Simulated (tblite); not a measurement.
## Saddle-point search of C$_{4}$H$_{11}$NSSi

C$_{4}$H$_{11}$NSSi, SMILES CS[C@@H]1C[C@H]1[SiH2]N, computed with GFN2-xTB saddle search (eigenvector following) and harmonic vibrations, gas phase (tblite 0.8.0).

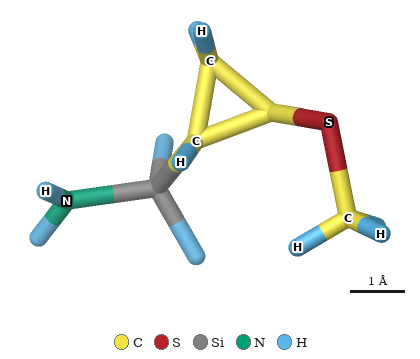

The structure as given in the input (stick view, seen at a tilt). Bond lengths as drawn: C–C 1.49 to 1.50 Å, C–H 1.08 to 1.09 Å, C–S 1.80 to 1.82 Å, C–Si 1.88 Å, H–N 1.00 Å, H–Si 1.47 Å and N–Si 1.72 Å.

### Input
```
{"job": {"xc": "GFN2-xTB", "basis": "xTB", "kind": "saddle"}, "charge": 0, "multiplicity": 1}
C      2.466345    -0.371149     1.521492
S      2.633331     0.055157    -0.237653
C      0.992439    -0.452323    -0.764221
C      0.307399     0.313739    -1.843370
C     -0.179604     0.419861    -0.426922
Si    -1.787750    -0.384889     0.125079
N     -2.962423     0.864834     0.179240
H      3.387820    -0.078221     2.012847
H      2.315810    -1.442797     1.620466
H      1.624206     0.173473     1.939188
H      0.871579    -1.527494    -0.735944
H     -0.280787    -0.240737    -2.559830
H      0.831276     1.156548    -2.268837
H      0.087581     1.348373     0.066490
H     -1.571473    -1.023862     1.433782
H     -2.209995    -1.395951    -0.849676
H     -2.717739     1.834081     0.078586
H     -3.808015     0.751356     0.709282
```

The first line tells a small driver script what to run in tblite; the rest is the geometry in Å.

Launch command:
```bash
OMP_NUM_THREADS=1 python <driver script> task.json out
```

### Log
```
step      E/eV     max force
  0    -600.02942   0.0404
  1    -600.02238   0.4095
  2    -600.03046   0.0862
  3    -600.02924   0.0362
  4    -600.02858   0.0450
  5    -600.02792   0.0531
  6    -600.02791   0.0519
  7    -600.02839   0.1265
  8    -600.02817   0.0424
  9    -600.02858   0.0485
 10    -600.02901   0.0488
 11    -600.02939   0.0389
 12    -600.02986   0.0441
 13    -600.03023   0.0496
 14    -600.03053   0.0261
 15    -600.03079   0.0286
 16    -600.03101   0.0046
 17    -600.03122   0.0197
 18    -600.03111   0.0022
lowest wavenumbers (cm-1): -313.0 25.5 66.1 92.8 121.0 138.0
```

### Trajectory as extended XYZ (Å, eV, eV/Å), 12 frames, from step=0 to step=18
```
18
Properties=species:S:1:pos:R:3:forces:R:3 step=0 energy=-600.02942
C     2.4663   -0.3711    1.5215    0.0030   0.0010  -0.0030
S     2.6333    0.0552   -0.2377   -0.0130  -0.0130  -0.0090
C     0.9924   -0.4523   -0.7642   -0.0110  -0.0030   0.0000
C     0.3074    0.3137   -1.8434    0.0080   0.0030   0.0010
C    -0.1796    0.4199   -0.4269   -0.0010   0.0080  -0.0070
Si   -1.7878   -0.3849    0.1251    0.0060  -0.0020   0.0070
N    -2.9624    0.8648    0.1792    0.0040  -0.0100  -0.0160
H     3.3878   -0.0782    2.0128    0.0030   0.0110  -0.0080
H     2.3158   -1.4428    1.6205   -0.0110   0.0030  -0.0030
H     1.6242    0.1735    1.9392    0.0040  -0.0120   0.0170
H     0.8716   -1.5275   -0.7359    0.0030  -0.0120   0.0040
H    -0.2808   -0.2407   -2.5598   -0.0030  -0.0010   0.0070
H     0.8313    1.1565   -2.2688    0.0090   0.0170  -0.0040
H     0.0876    1.3484    0.0665   -0.0100   0.0140  -0.0050
H    -1.5715   -1.0239    1.4338    0.0100  -0.0070   0.0110
H    -2.2100   -1.3960   -0.8497   -0.0030  -0.0100   0.0110
H    -2.7177    1.8341    0.0786    0.0060  -0.0010   0.0360
H    -3.8080    0.7514    0.7093   -0.0040   0.0130  -0.0380
18
Properties=species:S:1:pos:R:3:forces:R:3 step=1 energy=-600.02238
C     2.4664   -0.3692    1.5226    0.0020   0.0000  -0.0010
S     2.6306    0.0532   -0.2377   -0.0040  -0.0050  -0.0040
C     0.9903   -0.4535   -0.7651   -0.0040  -0.0010  -0.0010
C     0.3058    0.3198   -1.8396    0.0030   0.0010   0.0010
C    -0.1829    0.4148   -0.4229    0.0000   0.0040  -0.0030
Si   -1.7893   -0.3967    0.1253   -0.0070  -0.0030   0.0010
N    -2.9456    0.8639    0.2191    0.0940   0.3670  -0.0820
H     3.3902   -0.0756    2.0095    0.0020   0.0030  -0.0040
H     2.3141   -1.4404    1.6239   -0.0040   0.0010  -0.0020
H     1.6266    0.1764    1.9438    0.0030  -0.0050   0.0060
H     0.8712   -1.5293   -0.7440    0.0010  -0.0040   0.0020
H    -0.2809   -0.2300   -2.5609   -0.0020   0.0000   0.0030
H     0.8297    1.1668   -2.2577    0.0020   0.0050  -0.0010
H     0.0799    1.3412    0.0769   -0.0040   0.0050  -0.0030
H    -1.5879   -1.0483    1.4289    0.0040   0.0060   0.0040
H    -2.1994   -1.4034   -0.8624   -0.0010  -0.0040   0.0090
H    -2.7317    1.8253   -0.0200   -0.0970  -0.3780   0.1240
H    -3.7872    0.7852    0.7603    0.0130   0.0080  -0.0500
18
Properties=species:S:1:pos:R:3:forces:R:3 step=3 energy=-600.02924
C     2.4672   -0.3705    1.5212    0.0020   0.0000  -0.0020
S     2.6318    0.0533   -0.2388   -0.0080  -0.0080  -0.0060
C     0.9906   -0.4530   -0.7647   -0.0070  -0.0020   0.0000
C     0.3057    0.3166   -1.8415    0.0050   0.0020   0.0010
C    -0.1812    0.4183   -0.4248   -0.0010   0.0050  -0.0050
Si   -1.7881   -0.3891    0.1272    0.0040   0.0000   0.0050
N    -2.9577    0.8646    0.1819    0.0010   0.0000  -0.0160
H     3.3904   -0.0777    2.0094    0.0020   0.0070  -0.0060
H     2.3151   -1.4417    1.6217   -0.0070   0.0020  -0.0030
H     1.6270    0.1752    1.9414    0.0030  -0.0080   0.0100
H     0.8700   -1.5283   -0.7392    0.0010  -0.0080   0.0030
H    -0.2825   -0.2355   -2.5597   -0.0020   0.0000   0.0050
H     0.8299    1.1610   -2.2640    0.0050   0.0110  -0.0030
H     0.0847    1.3460    0.0709   -0.0060   0.0090  -0.0030
H    -1.5738   -1.0288    1.4359    0.0080  -0.0010   0.0090
H    -2.2083   -1.4017   -0.8473   -0.0030  -0.0070   0.0100
H    -2.7139    1.8320    0.0632    0.0060  -0.0070   0.0350
H    -3.8070    0.7592    0.7072   -0.0050   0.0050  -0.0350
18
Properties=species:S:1:pos:R:3:forces:R:3 step=4 energy=-600.02858
C     2.4688   -0.3703    1.5204    0.0020   0.0000  -0.0010
S     2.6311    0.0508   -0.2404   -0.0050  -0.0050  -0.0040
C     0.9892   -0.4537   -0.7651   -0.0050  -0.0010   0.0000
C     0.3039    0.3202   -1.8388    0.0030   0.0010   0.0010
C    -0.1821    0.4166   -0.4214    0.0000   0.0040  -0.0030
Si   -1.7883   -0.3927    0.1298    0.0030   0.0000   0.0030
N    -2.9536    0.8639    0.1852    0.0020   0.0250  -0.0160
H     3.3942   -0.0791    2.0055    0.0010   0.0030  -0.0040
H     2.3136   -1.4409    1.6225   -0.0040   0.0010  -0.0020
H     1.6313    0.1779    1.9429    0.0030  -0.0050   0.0060
H     0.8684   -1.5292   -0.7432    0.0000  -0.0040   0.0020
H    -0.2851   -0.2290   -2.5587   -0.0020   0.0000   0.0030
H     0.8282    1.1663   -2.2581    0.0030   0.0060  -0.0020
H     0.0833    1.3429    0.0773   -0.0030   0.0060  -0.0030
H    -1.5780   -1.0316    1.4394    0.0070   0.0030   0.0070
H    -2.2045   -1.4078   -0.8445   -0.0030  -0.0050   0.0100
H    -2.7142    1.8292    0.0410    0.0010  -0.0270   0.0360
H    -3.8063    0.7665    0.7062   -0.0040  -0.0010  -0.0330
18
Properties=species:S:1:pos:R:3:forces:R:3 step=6 energy=-600.02791
C     2.4777   -0.3703    1.5182    0.0000  -0.0010   0.0000
S     2.6303    0.0489   -0.2439   -0.0020  -0.0020  -0.0010
C     0.9865   -0.4546   -0.7630   -0.0020   0.0000  -0.0010
C     0.2992    0.3245   -1.8318    0.0010   0.0000   0.0010
C    -0.1842    0.4136   -0.4130    0.0010   0.0020  -0.0010
Si   -1.7904   -0.3979    0.1346    0.0020  -0.0010   0.0000
N    -2.9409    0.8685    0.2044   -0.0250   0.0450   0.0040
H     3.4085   -0.0834    1.9957   -0.0010   0.0000  -0.0020
H     2.3176   -1.4401    1.6219   -0.0010   0.0010  -0.0010
H     1.6465    0.1821    1.9475    0.0030  -0.0030   0.0010
H     0.8667   -1.5304   -0.7457   -0.0010   0.0000   0.0010
H    -0.2909   -0.2211   -2.5535   -0.0010   0.0000   0.0020
H     0.8231    1.1727   -2.2476    0.0010   0.0010  -0.0010
H     0.0802    1.3378    0.0900    0.0000   0.0030  -0.0020
H    -1.5924   -1.0394    1.4443    0.0050   0.0060   0.0040
H    -2.1993   -1.4137   -0.8436   -0.0010  -0.0020   0.0080
H    -2.7195    1.8276    0.0032   -0.0010  -0.0430   0.0290
H    -3.8188    0.7750    0.6823    0.0220  -0.0060  -0.0390
18
Properties=species:S:1:pos:R:3:forces:R:3 step=8 energy=-600.02817
C     2.4810   -0.3712    1.5179    0.0000  -0.0010  -0.0010
S     2.6299    0.0490   -0.2443   -0.0010  -0.0010  -0.0010
C     0.9855   -0.4543   -0.7616   -0.0010   0.0000   0.0000
C     0.2986    0.3246   -1.8309    0.0000   0.0000   0.0000
C    -0.1850    0.4144   -0.4122    0.0010   0.0020  -0.0010
Si   -1.7911   -0.3974    0.1352    0.0020  -0.0010   0.0010
N    -2.9388    0.8705    0.2105   -0.0240   0.0340   0.0080
H     3.4126   -0.0839    1.9934   -0.0010   0.0000  -0.0020
H     2.3217   -1.4411    1.6215   -0.0010   0.0010  -0.0020
H     1.6504    0.1805    1.9493    0.0020  -0.0030   0.0000
H     0.8655   -1.5301   -0.7438    0.0000   0.0000   0.0010
H    -0.2915   -0.2209   -2.5526   -0.0010   0.0000   0.0020
H     0.8231    1.1725   -2.2467    0.0000   0.0010  -0.0010
H     0.0791    1.3386    0.0907    0.0000   0.0020  -0.0010
H    -1.5944   -1.0394    1.4448    0.0050   0.0050   0.0030
H    -2.1993   -1.4133   -0.8435   -0.0010  -0.0020   0.0070
H    -2.7222    1.8284    0.0005    0.0000  -0.0320   0.0220
H    -3.8250    0.7732    0.6716    0.0200  -0.0050  -0.0360
18
Properties=species:S:1:pos:R:3:forces:R:3 step=9 energy=-600.02858
C     2.4843   -0.3729    1.5172    0.0000  -0.0010  -0.0010
S     2.6299    0.0476   -0.2452   -0.0010  -0.0010   0.0000
C     0.9842   -0.4540   -0.7603   -0.0010   0.0010   0.0000
C     0.2978    0.3254   -1.8296    0.0000   0.0000   0.0000
C    -0.1853    0.4159   -0.4108    0.0010   0.0010   0.0000
Si   -1.7912   -0.3962    0.1368    0.0030  -0.0020   0.0010
N    -2.9374    0.8722    0.2155   -0.0340   0.0260   0.0170
H     3.4167   -0.0848    1.9908   -0.0010  -0.0010  -0.0010
H     2.3261   -1.4429    1.6211   -0.0010   0.0000  -0.0020
H     1.6542    0.1782    1.9503    0.0010  -0.0020   0.0000
H     0.8630   -1.5297   -0.7420    0.0000   0.0000   0.0010
H    -0.2929   -0.2197   -2.5511   -0.0010   0.0000   0.0010
H     0.8234    1.1725   -2.2457   -0.0010   0.0010  -0.0010
H     0.0793    1.3400    0.0920    0.0000   0.0020  -0.0010
H    -1.5952   -1.0370    1.4470    0.0040   0.0040   0.0030
H    -2.1976   -1.4135   -0.8413    0.0000  -0.0010   0.0060
H    -2.7261    1.8293   -0.0014    0.0010  -0.0230   0.0160
H    -3.8333    0.7694    0.6566    0.0300  -0.0030  -0.0380
18
Properties=species:S:1:pos:R:3:forces:R:3 step=11 energy=-600.02939
C     2.4895   -0.3764    1.5154    0.0000   0.0000  -0.0010
S     2.6299    0.0462   -0.2468    0.0000   0.0010   0.0000
C     0.9824   -0.4527   -0.7583    0.0000   0.0010   0.0000
C     0.2960    0.3271   -1.8272   -0.0010   0.0000   0.0000
C    -0.1855    0.4189   -0.4079    0.0010   0.0000   0.0000
Si   -1.7906   -0.3937    0.1411    0.0020  -0.0010   0.0010
N    -2.9372    0.8738    0.2184   -0.0290   0.0080   0.0160
H     3.4231   -0.0883    1.9866   -0.0010  -0.0010   0.0000
H     2.3321   -1.4466    1.6187   -0.0010   0.0000  -0.0020
H     1.6604    0.1738    1.9515    0.0000  -0.0010   0.0000
H     0.8595   -1.5282   -0.7392    0.0010   0.0010   0.0000
H    -0.2963   -0.2172   -2.5480   -0.0010   0.0000   0.0010
H     0.8225    1.1733   -2.2442   -0.0010   0.0000  -0.0010
H     0.0801    1.3429    0.0944    0.0000   0.0010   0.0000
H    -1.5941   -1.0297    1.4537    0.0030   0.0020   0.0030
H    -2.1941   -1.4156   -0.8335    0.0000  -0.0010   0.0040
H    -2.7302    1.8309   -0.0002    0.0030  -0.0080   0.0080
H    -3.8476    0.7615    0.6255    0.0260   0.0000  -0.0290
18
Properties=species:S:1:pos:R:3:forces:R:3 step=13 energy=-600.03023
C     2.4934   -0.3815    1.5118    0.0000   0.0000  -0.0010
S     2.6302    0.0492   -0.2487    0.0000   0.0000   0.0000
C     0.9818   -0.4495   -0.7572    0.0000   0.0010   0.0000
C     0.2918    0.3307   -1.8235    0.0000   0.0000   0.0000
C    -0.1854    0.4212   -0.4027    0.0010   0.0000   0.0000
Si   -1.7883   -0.3923    0.1505    0.0010  -0.0010   0.0010
N    -2.9351    0.8751    0.2184   -0.0440  -0.0020   0.0210
H     3.4282   -0.0968    1.9826    0.0000  -0.0010   0.0000
H     2.3349   -1.4521    1.6100    0.0000   0.0000  -0.0010
H     1.6657    0.1673    1.9523    0.0000  -0.0010   0.0000
H     0.8595   -1.5251   -0.7387    0.0000   0.0000   0.0000
H    -0.3024   -0.2138   -2.5428   -0.0010   0.0000   0.0010
H     0.8164    1.1774   -2.2418   -0.0010   0.0000   0.0000
H     0.0812    1.3450    0.0995    0.0000   0.0000   0.0000
H    -1.5911   -1.0175    1.4684    0.0010   0.0020   0.0010
H    -2.1880   -1.4236   -0.8159    0.0010   0.0000   0.0030
H    -2.7291    1.8318   -0.0018    0.0010  -0.0020   0.0020
H    -3.8638    0.7543    0.5796    0.0420   0.0040  -0.0260
18
Properties=species:S:1:pos:R:3:forces:R:3 step=14 energy=-600.03053
C     2.4957   -0.3852    1.5096    0.0000   0.0000   0.0000
S     2.6305    0.0512   -0.2497    0.0000   0.0000   0.0000
C     0.9816   -0.4473   -0.7566    0.0000   0.0000   0.0000
C     0.2892    0.3336   -1.8210    0.0000   0.0000   0.0010
C    -0.1852    0.4227   -0.3992    0.0000   0.0000   0.0000
Si   -1.7870   -0.3913    0.1563   -0.0010  -0.0010   0.0010
N    -2.9354    0.8750    0.2159   -0.0220  -0.0010   0.0120
H     3.4312   -0.1028    1.9802    0.0000  -0.0010  -0.0010
H     2.3366   -1.4560    1.6042    0.0000   0.0000  -0.0010
H     1.6688    0.1626    1.9528    0.0010  -0.0010   0.0000
H     0.8598   -1.5229   -0.7389    0.0000   0.0000   0.0000
H    -0.3061   -0.2108   -2.5394    0.0000   0.0000   0.0000
H     0.8125    1.1808   -2.2398    0.0000   0.0000   0.0000
H     0.0821    1.3462    0.1032    0.0000   0.0000   0.0000
H    -1.5901   -1.0082    1.4782    0.0000   0.0020   0.0000
H    -2.1831   -1.4294   -0.8042    0.0010   0.0010   0.0030
H    -2.7303    1.8310   -0.0079    0.0010  -0.0020  -0.0010
H    -3.8709    0.7509    0.5563    0.0220   0.0010  -0.0140
18
Properties=species:S:1:pos:R:3:forces:R:3 step=16 energy=-600.03101
C     2.5086   -0.3992    1.5018    0.0000   0.0000   0.0000
S     2.6315    0.0524   -0.2545    0.0000   0.0000   0.0000
C     0.9789   -0.4414   -0.7539    0.0000   0.0000   0.0000
C     0.2807    0.3464   -1.8095    0.0000   0.0000   0.0010
C    -0.1848    0.4274   -0.3841    0.0000   0.0000   0.0000
Si   -1.7854   -0.3868    0.1742   -0.0040   0.0020   0.0010
N    -2.9450    0.8706    0.1892    0.0000  -0.0010  -0.0010
H     3.4477   -0.1219    1.9684    0.0000   0.0000   0.0000
H     2.3489   -1.4705    1.5881    0.0000   0.0000   0.0000
H     1.6854    0.1456    1.9556    0.0010  -0.0010   0.0000
H     0.8565   -1.5171   -0.7420    0.0000   0.0000   0.0000
H    -0.3195   -0.1933   -2.5274    0.0000   0.0000   0.0000
H     0.8022    1.1955   -2.2266    0.0000   0.0000   0.0000
H     0.0864    1.3475    0.1223    0.0000   0.0000   0.0000
H    -1.5958   -0.9696    1.5127   -0.0010   0.0020  -0.0020
H    -2.1628   -1.4512   -0.7648    0.0010   0.0020   0.0030
H    -2.7432    1.8243   -0.0472    0.0000  -0.0040  -0.0010
H    -3.8904    0.7413    0.4976    0.0030  -0.0010  -0.0010
18
Properties=species:S:1:pos:R:3:forces:R:3 step=18 energy=-600.03111
C     2.5122   -0.4037    1.4997    0.0000   0.0000   0.0000
S     2.6317    0.0529   -0.2555    0.0000   0.0000   0.0000
C     0.9781   -0.4395   -0.7532    0.0000   0.0000   0.0000
C     0.2785    0.3505   -1.8061    0.0000   0.0000   0.0000
C    -0.1847    0.4290   -0.3799    0.0000   0.0000   0.0000
Si   -1.7850   -0.3853    0.1790   -0.0010   0.0010   0.0010
N    -2.9483    0.8687    0.1803    0.0010   0.0000  -0.0010
H     3.4523   -0.1278    1.9652    0.0000   0.0000   0.0000
H     2.3526   -1.4753    1.5832    0.0000   0.0000   0.0000
H     1.6900    0.1399    1.9567    0.0000   0.0000   0.0000
H     0.8555   -1.5151   -0.7431    0.0000   0.0000   0.0000
H    -0.3230   -0.1876   -2.5240    0.0000   0.0000   0.0000
H     0.7996    1.2003   -2.2224    0.0000   0.0000   0.0000
H     0.0875    1.3480    0.1279    0.0000   0.0000   0.0000
H    -1.5985   -0.9572    1.5225    0.0000   0.0010   0.0000
H    -2.1559   -1.4579   -0.7531    0.0010   0.0000   0.0010
H    -2.7485    1.8206   -0.0647    0.0000  -0.0020  -0.0010
H    -3.8939    0.7394    0.4875    0.0000   0.0000  -0.0010
```

### Key numbers

| quantity | value |
| --- | --- |
| outcome | converged |
| total energy | −600.0311 eV |
| point group | C1 |
| hardware | 1 CPU thread, shared host |
| wall time | 7.8 s |
| peak memory | 0.19 GiB |

Hardware: one thread of Arm Neoverse V1. The machine was shared with other jobs.
